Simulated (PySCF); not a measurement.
Single-point calculation of C2H3I (charge +1)

C2H3I, charge +1, multiplicity 2, computed with BHLYP/def2-SVP, UKS, core potentials def2-svp (PySCF 2.14.0).

The geometry is that of the parent species in another charge or spin state. The geometry comes from this level: GFN2-xTB.

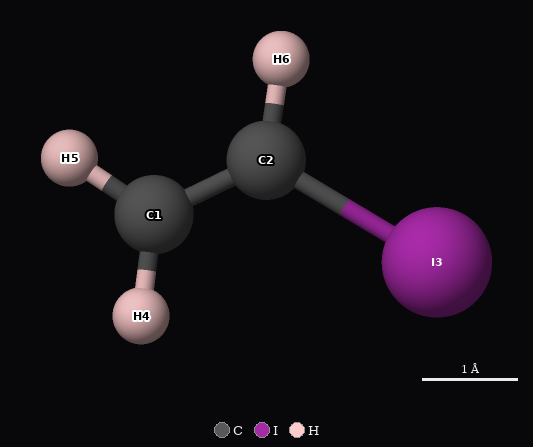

Figure 1. The structure as given in the input (ball-and-stick view, seen at an oblique angle; atoms are numbered from 1 in the order of the input).

**Key numbers**

| quantity | value |
| --- | --- |
| outcome | converged |
| total energy | −375.182251 hartree |
| basis functions | 69 |
| ⟨S²⟩ | 0.767 |
| hardware | 1 thread of Arm Neoverse V2, 24 GiB of memory available, shared host |
| wall time | 26 s |
| peak memory | 0.37 GiB |

Further notes kept with the run: dipole of an ion depends on the origin.

**Input file (input.py)**
```python
from pyscf import gto, dft

mol = gto.M(
    atom='input.xyz',
    max_memory=1860,
    charge=1,
    spin=1,
    verbose=3,
    basis='def2-svp',
    ecp={'I': 'def2-svp'},
)

ks = dft.UKS(mol)
ks.xc = 'bhandhlyp'
ks.conv_tol = 1e-10
ks.grids.level = 5
ks.kernel()
if not ks.converged:
    ks = ks.newton().run(ks.mo_coeff, ks.mo_occ)

e_final = ks.e_tot
print('Final energy', e_final)
```

**File input.xyz**
```
6
C2H3I
C     -0.623630     0.074510    -0.453950
C      0.367050     0.159830     0.405510
I      1.855940    -1.318090     0.606980
H     -0.746580    -0.761190    -1.121300
H     -1.360720     0.858360    -0.517770
H      0.507930     0.986570     1.080530
```

Command:
```bash
OMP_NUM_THREADS=1 python input.py
```

**Log**
```
WARN: HOMO -0.691276062370056 >= LUMO -0.691276062370051

converged SCF energy = -375.182251269652  <S^2> = 0.76725638  2S+1 = 2.0171826
Final energy -375.18225126965194
```
